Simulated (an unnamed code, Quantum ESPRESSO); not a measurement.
# Band line-up of the CuI/InP(110) superlattice, 5 + 5 layers, a = 5.9 Å, part 6 of 8

How do the band edges meet in the CuI/InP(110) superlattice, 5 + 5 layers, a = 5.9 Å?

Quantum ESPRESSO 7.5; plane-wave DFT, LDA, GBRV ultrasoft pseudopotentials; cross-check by the unnamed code with PAW datasets.

So far. Step 6 (Planar and running averages of bulk CuI): In a crystal the running mean should be flat; that of average.x keeps a ripple of 0.33 eV. The line-up therefore uses an exact Fourier window on the same potential. Step 10 (Planar and running averages of bulk InP): In a crystal the running mean should be flat; that of average.x keeps a ripple of 0.26 eV. The line-up therefore uses an exact Fourier window on the same potential.

## 11. SCF with pw.x of the superlattice

The superlattice gives the step of the mean potential between the two crystals; (110) layers are neutral, so no field builds up.

System of this step: CuI/InP(110) superlattice, 5 + 5 layers, a = 5.9 Å. The cell holds 20 atoms: 5 Cu, 5 I, 5 In and 5 P. Cell: a = 5.900 Å, b = 4.172 Å, c = 20.860 Å, α = 90.0°, β = 90.0°, γ = 90.0°. Regions: CuI, 10 atoms (5 Cu and 5 I); InP, 10 atoms (5 In and 5 P). The structure's axis is c.

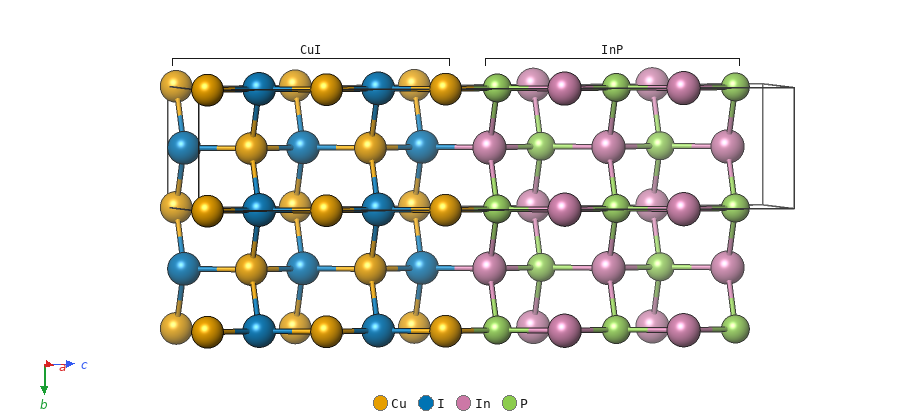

The cell of this step (copper orange, iodine blue, indium pink, phosphorus green). 1×2×1 cells are drawn. Some periodic images of atoms are drawn too.

The input, ab.in:

```
&control
  prefix = 'ab'
  outdir = './out'
  pseudo_dir = './pseudo'
  calculation = 'scf'
  tprnfor = .true.
/
&system
  ibrav = 0
  nat = 20
  ntyp = 4
  ecutwfc = 40
  ecutrho = 200
  occupations = 'smearing'
  smearing = 'fd'
  degauss = 0.002
/
&electrons
  conv_thr = 1e-07
  mixing_beta = 0.5
  electron_maxstep = 120
/
ATOMIC_SPECIES
  Cu  63.5460  cu_lda_v1.2.uspp.F.UPF
  I   126.9045  i_lda_v1.uspp.F.UPF
  In  114.8180  in_lda_v1.4.uspp.F.UPF
  P   30.9738  p_lda_v1.5.uspp.F.UPF
CELL_PARAMETERS angstrom
  5.90000000000000 0.00000000000000 0.00000000000000
  0.00000000000000 4.17193000900000 0.00000000000000
  0.00000000000000 0.00000000000000 20.85965004500000
ATOMIC_POSITIONS crystal
  Cu  0.000000000000 0.000000000000 0.000000000000
  I   0.250000000000 0.500000000000 0.000000000000
  Cu  0.500000000000 0.500000000000 0.100000000000
  I   0.750000000000 0.000000000000 0.100000000000
  Cu  0.000000000000 0.000000000000 0.200000000000
  I   0.250000000000 0.500000000000 0.200000000000
  Cu  0.500000000000 0.500000000000 0.300000000000
  I   0.750000000000 0.000000000000 0.300000000000
  Cu  0.000000000000 0.000000000000 0.400000000000
  I   0.250000000000 0.500000000000 0.400000000000
  In  0.500000000000 0.500000000000 0.500000000000
  P   0.750000000000 0.000000000000 0.500000000000
  In  0.000000000000 0.000000000000 0.600000000000
  P   0.250000000000 0.500000000000 0.600000000000
  In  0.500000000000 0.500000000000 0.700000000000
  P   0.750000000000 0.000000000000 0.700000000000
  In  0.000000000000 0.000000000000 0.800000000000
  P   0.250000000000 0.500000000000 0.800000000000
  In  0.500000000000 0.500000000000 0.900000000000
  P   0.750000000000 0.000000000000 0.900000000000
K_POINTS automatic
  6 8 1 0 0 0
```

On the command line:

```bash
> OMP_NUM_THREADS=1 mpirun -n 4 pw.x -nk 2 -in ab.in > ab.out
```

What it wrote:

```text
[banner, memory and clock lines left out]
Program PWSCF v.7.5 starts

          URL

     Message from routine setup:
     using ibrav=0 with symmetry is DISCOURAGED, use correct ibrav instead

     bravais-lattice index     =            0
     lattice parameter (alat)  =      11.1494  a.u.
     unit-cell volume          =    3464.9155 (a.u.)^3
     number of atoms/cell      =           20
     number of atomic types    =            4
     number of electrons       =       220.00
     number of Kohn-Sham states=          132
     kinetic-energy cutoff     =      40.0000  Ry
     charge density cutoff     =     200.0000  Ry
     scf convergence threshold =      1.0E-07
     mixing beta               =       0.5000
     number of iterations used =            8  plain     mixing
     Exchange-correlation=  SLA  PZ   NOGX NOGC
                           (   1   1   0   0   0   0   0)

     celldm(1)=  11.149384  celldm(2)=   0.000000  celldm(3)=   0.000000
     celldm(4)=   0.000000  celldm(5)=   0.000000  celldm(6)=   0.000000

     crystal axes: (cart. coord. in units of alat)
               a(1) = (   1.000000   0.000000   0.000000 )
               a(2) = (   0.000000   0.707107   0.000000 )
               a(3) = (   0.000000   0.000000   3.535534 )

     reciprocal axes: (cart. coord. in units 2 pi/alat)
               b(1) = (  1.000000  0.000000  0.000000 )
               b(2) = (  0.000000  1.414214  0.000000 )
               b(3) = (  0.000000  0.000000  0.282843 )

     PseudoPot. # 1 for Cu read from file:
     ./pseudo/cu_lda_v1.2.uspp.F.UPF
     Pseudo is Ultrasoft + core correction, Zval = 19.0
     Generated by new atomic code, or converted to UPF format
     Using radial grid of  867 points,  6 beta functions with:
                l(1) =   0
                l(2) =   0
                l(3) =   1
                l(4) =   1
                l(5) =   2
                l(6) =   2
     Q(r) pseudized with  8 coefficients,  rinner =    1.150   1.150   1.150
                                                       1.150   1.150

     PseudoPot. # 2 for I  read from file:
     ./pseudo/i_lda_v1.uspp.F.UPF
     Pseudo is Ultrasoft + core correction, Zval =  7.0
     Generated by new atomic code, or converted to UPF format
     Using radial grid of  893 points,  6 beta functions with:
                l(1) =   0
                l(2) =   0
                l(3) =   1
                l(4) =   1
                l(5) =   2
                l(6) =   2
     Q(r) pseudized with  8 coefficients,  rinner =    1.500   1.500   1.500
                                                       1.500   1.500

     PseudoPot. # 3 for In read from file:
     ./pseudo/in_lda_v1.4.uspp.F.UPF
     Pseudo is Ultrasoft + core correction, Zval = 13.0
     Generated by new atomic code, or converted to UPF format
     Using radial grid of  889 points,  6 beta functions with:
                l(1) =   0
                l(2) =   0
                l(3) =   1
                l(4) =   1
                l(5) =   2
                l(6) =   2
     Q(r) pseudized with  6 coefficients,  rinner =    1.400   1.400   1.400
                                                       1.400   1.400

     PseudoPot. # 4 for P  read from file:
     ./pseudo/p_lda_v1.5.uspp.F.UPF
     Pseudo is Ultrasoft + core correction, Zval =  5.0
     Generated by new atomic code, or converted to UPF format
     Using radial grid of  903 points,  6 beta functions with:
                l(1) =   0
                l(2) =   0
                l(3) =   1
                l(4) =   1
                l(5) =   2
                l(6) =   2
     Q(r) pseudized with  8 coefficients,  rinner =    1.300   1.300   1.300
                                                       1.300   1.300

     atomic species   valence    mass     pseudopotential
     Cu               19.00    63.54600     Cu( 1.00)
     I                 7.00   126.90450     I ( 1.00)
     In               13.00   114.81800     In( 1.00)
     P                 5.00    30.97380     P ( 1.00)

      2 Sym. Ops. (no inversion) found

   Cartesian axes

     site n.     atom                  positions (alat units)
         1        Cu     tau(   1) = (   0.0000000   0.0000000   0.0000000  )
         2        I      tau(   2) = (   0.2500000   0.3535534   0.0000000  )
         3        Cu     tau(   3) = (   0.5000000   0.3535534   0.3535534  )
         4        I      tau(   4) = (   0.7500000   0.0000000   0.3535534  )
         5        Cu     tau(   5) = (   0.0000000   0.0000000   0.7071068  )
         6        I      tau(   6) = (   0.2500000   0.3535534   0.7071068  )
         7        Cu     tau(   7) = (   0.5000000   0.3535534   1.0606602  )
         8        I      tau(   8) = (   0.7500000   0.0000000   1.0606602  )
         9        Cu     tau(   9) = (   0.0000000   0.0000000   1.4142136  )
        10        I      tau(  10) = (   0.2500000   0.3535534   1.4142136  )
        11        In     tau(  11) = (   0.5000000   0.3535534   1.7677670  )
        12        P      tau(  12) = (   0.7500000   0.0000000   1.7677670  )
        13        In     tau(  13) = (   0.0000000   0.0000000   2.1213203  )
        14        P      tau(  14) = (   0.2500000   0.3535534   2.1213203  )
        15        In     tau(  15) = (   0.5000000   0.3535534   2.4748737  )
        16        P      tau(  16) = (   0.7500000   0.0000000   2.4748737  )
        17        In     tau(  17) = (   0.0000000   0.0000000   2.8284271  )
        18        P      tau(  18) = (   0.2500000   0.3535534   2.8284271  )
        19        In     tau(  19) = (   0.5000000   0.3535534   3.1819805  )
        20        P      tau(  20) = (   0.7500000   0.0000000   3.1819805  )

     number of k points=    20  Fermi-Dirac smearing, width (Ry)=  0.0020
                       cart. coord. in units 2pi/alat
        k(    1) = (   0.0000000   0.0000000   0.0000000), wk =   0.0416667
        k(    2) = (   0.0000000   0.1767767   0.0000000), wk =   0.0833333
        k(    3) = (   0.0000000   0.3535534   0.0000000), wk =   0.0833333
        k(    4) = (   0.0000000   0.5303301   0.0000000), wk =   0.0833333
        k(    5) = (   0.0000000  -0.7071068   0.0000000), wk =   0.0416667
        k(    6) = (   0.1666667   0.0000000   0.0000000), wk =   0.0833333
        k(    7) = (   0.1666667   0.1767767   0.0000000), wk =   0.1666667
        k(    8) = (   0.1666667   0.3535534   0.0000000), wk =   0.1666667
        k(    9) = (   0.1666667   0.5303301   0.0000000), wk =   0.1666667
        k(   10) = (   0.1666667  -0.7071068   0.0000000), wk =   0.0833333
[...]
4.4818   4.5948   4.5950   4.6922   4.7011   4.7207   4.7249   4.8223
     4.9700   5.1215   5.2528   5.5907   5.5949   5.6280   5.6570   5.7158
     5.7285   5.7300   5.7615   5.7631   5.7910   5.8006   5.8577   5.8687
     5.9037   5.9548   6.0458   6.1272   6.3188   6.4086   8.4337   8.5718
     8.7818   8.9097   9.3189   9.4382   9.4976   9.6320   9.7159   9.7610
     9.9637  10.1953  10.5826  10.9451  11.0633  11.2905  11.6359  11.6614
    11.7698  11.8394  11.8687  11.8997

          k =-0.5000 0.1768 0.0000 ( 14776 PWs)   bands (ev):

  -104.3505-104.3503-104.2723-104.0246-104.0246 -62.2316 -62.2314 -62.2263
   -62.2262 -62.2172 -62.2170 -62.1513 -62.1455 -62.1438 -61.9228 -61.9228
   -61.9205 -61.9205 -61.8346 -61.8346  -8.3150  -8.3128  -7.4950  -7.4940
    -7.4362  -7.4359  -7.3370  -7.3367  -7.3020  -7.3018  -7.2797  -7.2511
    -7.1825  -7.1557  -7.1222  -7.1168  -7.0634  -7.0416  -7.0363  -7.0050
    -7.0019  -6.9926  -6.9746  -6.9461  -6.9305  -6.9198  -6.9000  -6.8906
    -6.8859  -6.8842  -3.3058  -3.2205  -2.9349  -2.8547  -2.6297   0.5562
     0.6377   0.9691   1.1444   1.4092   1.6247   1.6794   2.0346   2.3647
     2.3658   2.4448   2.5088   2.5214   2.6208   2.6755   2.6937   2.6973
     2.9156   3.6653   3.7289   4.3403   4.3953   4.3994   4.4341   4.4373
     4.4573   4.5450   4.6003   4.6072   4.6451   4.6856   4.7079   4.8169
     4.8235   5.0131   5.0684   5.1173   5.1857   5.2441   5.3160   5.3817
     5.4381   5.4597   5.4747   5.6409   5.7034   5.7882   5.8279   5.8435
     5.9015   6.0431   6.0514   6.0983   6.4145   6.4692   9.0161   9.0887
     9.3199   9.3666   9.4692   9.8279   9.9210   9.9376  10.1193  10.1350
    10.3131  10.4521  10.8725  11.1141  11.1906  11.2929  11.4034  11.5044
    11.6345  11.6890  11.9826  12.0212

          k =-0.5000 0.3536 0.0000 ( 14824 PWs)   bands (ev):

  -104.3505-104.3503-104.2723-104.0246-104.0246 -62.2316 -62.2314 -62.2263
   -62.2262 -62.2173 -62.2171 -62.1514 -62.1455 -62.1438 -61.9229 -61.9229
   -61.9205 -61.9205 -61.8346 -61.8346  -8.2777  -8.2759  -7.4933  -7.4926
    -7.4552  -7.4545  -7.3261  -7.3256  -7.3118  -7.3112  -7.1960  -7.1892
    -7.1627  -7.1546  -7.1151  -7.0494  -7.0383  -7.0315  -7.0242  -7.0061
    -7.0030  -6.9958  -6.9693  -6.9495  -6.9041  -6.8973  -6.8921  -6.8826
    -6.8725  -6.8615  -3.0582  -2.9645  -2.6933  -2.5997  -2.3793   0.6814
     0.7014   1.1104   1.1659   1.1690   1.3299   1.4939   1.8570   1.9744
     2.1327   2.1797   2.3062   2.3566   2.3862   2.6257   2.6279   2.6798
     2.7058   3.2392   3.3932   4.2020   4.2676   4.3492   4.3536   4.3655
     4.3982   4.4108   4.4381   4.4442   4.5004   4.5959   4.6379   4.6749
     4.7183   4.7241   4.7833   4.8230   4.8964   4.9520   5.0082   5.0394
     5.0818   5.1630   5.3564   5.5358   5.6299   5.6466   5.6696   5.7288
     5.8490   5.9251   5.9654   6.0828   6.3622   6.4689   9.0714   9.5138
     9.5797   9.8615   9.8649   9.9515  10.1208  10.1666  10.2253  10.3374
    11.2053  11.2693  11.3197  11.3683  11.4656  11.4797  11.5522  11.7149
    11.8583  11.9308  12.1623  12.2117

          k =-0.5000 0.5303 0.0000 ( 14820 PWs)   bands (ev):

  -104.3505-104.3503-104.2723-104.0246-104.0246 -62.2316 -62.2314 -62.2263
   -62.2262 -62.2174 -62.2172 -62.1514 -62.1455 -62.1438 -61.9230 -61.9230
   -61.9205 -61.9205 -61.8346 -61.8346  -8.2409  -8.2394  -7.4984  -7.4981
    -7.4677  -7.4664  -7.3282  -7.3280  -7.3095  -7.3075  -7.2038  -7.1560
    -7.1159  -7.1059  -7.0694  -7.0360  -7.0287  -7.0153  -7.0142  -7.0048
    -6.9832  -6.9610  -6.9481  -6.9477  -6.9127  -6.8991  -6.8822  -6.8779
    -6.8163  -6.8007  -2.7588  -2.6511  -2.4037  -2.2771  -2.0656   0.6169
     0.6792   0.8155   0.8927   1.0224   1.1021   1.2399   1.6136   1.6474
     1.6702   1.8856   1.9745   2.2443   2.3375   2.5284   2.6578   2.6745
     2.6765   3.0437   3.0469   3.9748   3.9781   4.3322   4.3453   4.3640
     4.3774   4.3976   4.4291   4.4502   4.4922   4.4963   4.5759   4.6154
     4.6362   4.6905   4.7163   4.7323   4.7640   4.7763   4.8490   4.8973
     5.0814   5.1292   5.1981   5.2771   5.3621   5.3629   5.5830   5.7104
     5.7568   5.7859   5.9694   5.9916   6.1781   6.4629   8.5432   8.9357
     9.5121   9.7644   9.8214   9.8680  10.4298  10.5421  10.5994  10.6588
    11.3448  11.4097  11.4475  11.4811  11.5121  11.5419  11.6204  11.6930
    11.8113  11.8788  11.9541  12.1044

          k =-0.5000-0.7071 0.0000 ( 14808 PWs)   bands (ev):

  -104.3505-104.3503-104.2723-104.0246-104.0246 -62.2316 -62.2314 -62.2263
   -62.2262 -62.2174 -62.2172 -62.1515 -62.1455 -62.1438 -61.9230 -61.9230
   -61.9205 -61.9205 -61.8346 -61.8346  -8.2258  -8.2243  -7.5035  -7.5033
    -7.4701  -7.4686  -7.3318  -7.3315  -7.3061  -7.3039  -7.2109  -7.1570
    -7.1159  -7.0686  -7.0306  -7.0293  -7.0267  -7.0197  -7.0135  -7.0025
    -6.9782  -6.9564  -6.9452  -6.9164  -6.9098  -6.9010  -6.8775  -6.8751
    -6.7895  -6.7732  -2.6114  -2.4948  -2.2623  -2.1098  -1.9042   0.4887
     0.5714   0.6447   0.7775   0.8652   1.0078   1.1174   1.3722   1.4202
     1.4928   1.9309   1.9474   2.1642   2.4269   2.4823   2.6413   2.6496
     2.7153   2.9541   3.0010   4.0381   4.1423   4.2006   4.3664   4.3895
     4.3910   4.4005   4.4236   4.4247   4.4576   4.4666   4.4731   4.5560
     4.5696   4.6666   4.7156   4.7181   4.7572   4.7693   4.7893   4.8281
     4.8714   5.0862   5.2124   5.2326   5.2424   5.5133   5.5719   5.6096
     5.6160   5.6656   5.8932   5.9045   6.2254   6.4795   8.2581   8.6677
     9.4927   9.6917   9.8072   9.8965  10.7292  10.8845  10.8979  11.0170
    11.1224  11.2137  11.2477  11.2501  11.3478  11.3582  11.3733  11.6070
    11.6755  11.7527  11.9292  12.0606

     the Fermi energy is     7.3078 ev

!    total energy              =   -3084.67068824 Ry
     estimated scf accuracy    <       0.00000004 Ry
     smearing contrib. (-TS)   =      -0.00000015 Ry
     internal energy E=F+TS    =   -3084.67068809 Ry

     The total energy is F=E-TS. E is the sum of the following terms:
     one-electron contribution =   -2718.78979299 Ry
     hartree contribution      =    1466.13080672 Ry
     xc contribution           =    -644.62882070 Ry
     ewald contribution        =   -1187.38288112 Ry

     convergence has been achieved in  36 iterations

     Forces acting on atoms (cartesian axes, Ry/au):

     atom    1 type  1   force =    -0.03384715    0.00000000   -0.04244543
     atom    2 type  2   force =    -0.05637206    0.00000000    0.08430245
     atom    3 type  1   force =     0.00271203    0.00000000    0.00142840
     atom    4 type  2   force =     0.00325885    0.00000000    0.00042472
     atom    5 type  1   force =    -0.00182251    0.00000000    0.00019441
     atom    6 type  2   force =    -0.00016526    0.00000000   -0.00002384
     atom    7 type  1   force =     0.00262096    0.00000000   -0.00121977
     atom    8 type  2   force =     0.00325977    0.00000000   -0.00046011
     atom    9 type  1   force =    -0.03393257    0.00000000    0.04228979
     atom   10 type  2   force =    -0.05637549    0.00000000   -0.08431661
     atom   11 type  3   force =     0.07845860    0.00000000    0.10142888
     atom   12 type  4   force =     0.01868243    0.00000000   -0.04663106
     atom   13 type  3   force =    -0.00743608    0.00000000   -0.00018513
     atom   14 type  4   force =    -0.00762478    0.00000000   -0.00399025
     atom   15 type  3   force =     0.00669886    0.00000000    0.00002869
     atom   16 type  4   force =    -0.00016995    0.00000000   -0.00001378
     atom   17 type  3   force =    -0.00744828    0.00000000    0.00015276
     atom   18 type  4   force =    -0.00762565    0.00000000    0.00397343
     atom   19 type  3   force =     0.07844988    0.00000000   -0.10155957
     atom   20 type  4   force =     0.01867839    0.00000000    0.04662203

     Total force =     0.254488     Total SCF correction =     0.000798

     XML data file, charge density, pseudopotentials, collected wavefunctions

```

This step gave:

```
free energy  : -41969.0828 eV
Fermi energy : 7.308 eV
```

The run needed 36 iterations to bring the estimated error under 1e-07 Ry; the largest force on any atom, held or free, is 3.30 eV/Å.

## 12. Electrostatic potential of the superlattice

The input, ab.pot.in:

```
&inputpp
  prefix = 'ab'
  outdir = './out'
  filplot = 'ab.pot.dat'
  plot_num = 11
/
```

On the command line:

```bash
> OMP_NUM_THREADS=1 mpirun -n 4 pp.x -in ab.pot.in > ab.pot.out
```

What it wrote:

```text
[banner, memory and clock lines left out]
Program POST-PROC v.7.5 starts

          URL

     ./out/ab.save/

     IMPORTANT: XC functional enforced from input :
     Exchange-correlation= PZ
                           (   1   1   0   0   0   0   0)
     Any further DFT definition will be discarded
     Please, verify this is what you really want

     Check: negative core charge=   -0.000002

     Calling punch_plot, plot_num =  11
     Writing data to file  ab.pot.dat
     Message from routine chdens:
     namelist plot not found or invalid, exiting
```

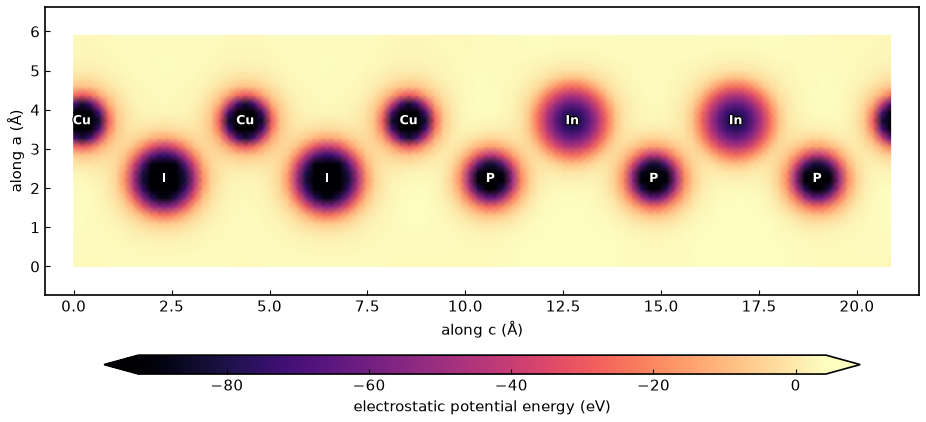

Electrostatic potential energy in the ca plane at fractional y = 0.000, with atoms of Cu and I and P and In within 0.2 Å of it. With pseudopotentials it is smooth inside the atoms' cores, unlike the true potential. The map starts off the cell's origin, so that atoms lie inside it.

## 13. Planar and running averages of the superlattice

The input, ab.avg.in:

```
1
ab.pot.dat
1.0
200
3
7.8838051281
```

On the command line:

```bash
> OMP_NUM_THREADS=1 average.x < ab.avg.in > ab.avg.out
```

What it wrote:

```text
[banner, memory and clock lines left out]
Program AVERAGE v.7.5 starts

          URL

     Reading header from file  ab.pot.dat
     Reading data from file  ab.pot.dat
     Output written to file avg.dat

[...]
```

Numbers from this step:

* average.x's running mean in the CuI layers, on the run's own zero: 1.308 eV
* slope of the running mean in the CuI layers: -4.86e-4 eV/Å
* mean potential by an exact Fourier window in the CuI layers, on the run's own zero: 1.308 eV
* average.x's running mean in the InP layers, on the run's own zero: 2.851 eV
* slope of the running mean in the InP layers: -1.15e-4 eV/Å
* mean potential by an exact Fourier window in the InP layers, on the run's own zero: 2.851 eV

The potential energy, running mean oscillates, so the rows of the table below give means over windows of 2.09 Å about each position, cut where the curve ends. Its maxima inside the range that stand out by 2 % of the span (Å: eV): 2.1: -5.83, 4.2: -5.81, 6.3: -5.83, 8.8: -5.33, 10.8: -4.54, 12.5: -4.32, 14.6: -4.33, 16.7: -4.32, 18.4: -4.54, 20.4: -5.33. Its minima: 1.0: -6.13, 3.1: -6.15, 5.2: -6.16, 7.3: -6.13, 9.3: -5.39, 11.4: -4.62, 13.6: -4.58, 15.6: -4.58, 17.7: -4.62, 19.9: -5.38.

Electrostatic potential energy of an electron; zero at the Fermi level; window 4.1719 Å. Potential energy, running mean against z; means over each step:

| z (Å) | potential energy, running mean (eV) |
| --- | --- |
| 1.04 | -5.94 |
| 3.13 | -6.00 |
| 5.22 | -6.00 |
| 7.31 | -5.93 |
| 9.40 | -5.23 |
| 11.49 | -4.52 |
| 13.58 | -4.46 |
| 15.67 | -4.46 |
| 17.77 | -4.53 |
| 19.85 | -5.23 |

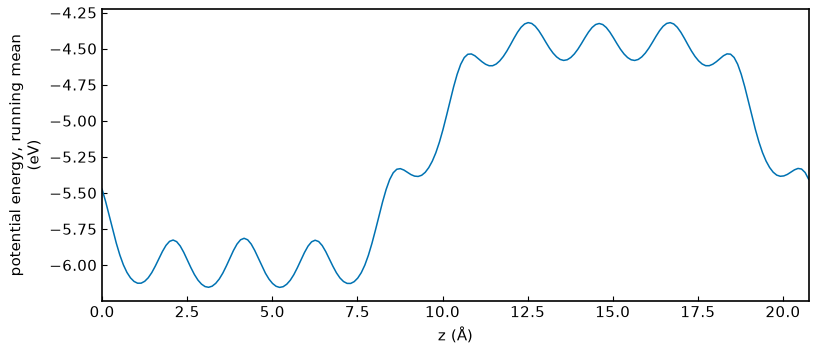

Potential energy, running mean, plotted against z.

(Part 6 of 8 ends here.)

[Logs are printed without paths, hosts, clocks, repeated set-up lines and the standing remarks that a program may print on its own settings, such as how far it seeks lower states.]

[Hosts, paths, dates, database ids (printed as entryN), source tags and the programs' standing remarks are cut or masked in the printed files.]

[Maps of the electrostatic potential energy from the unnamed code leave out the sawtooth potential of an applied field or a dipole correction, so their vacuum need not be flat; planar profiles and work functions include it.]
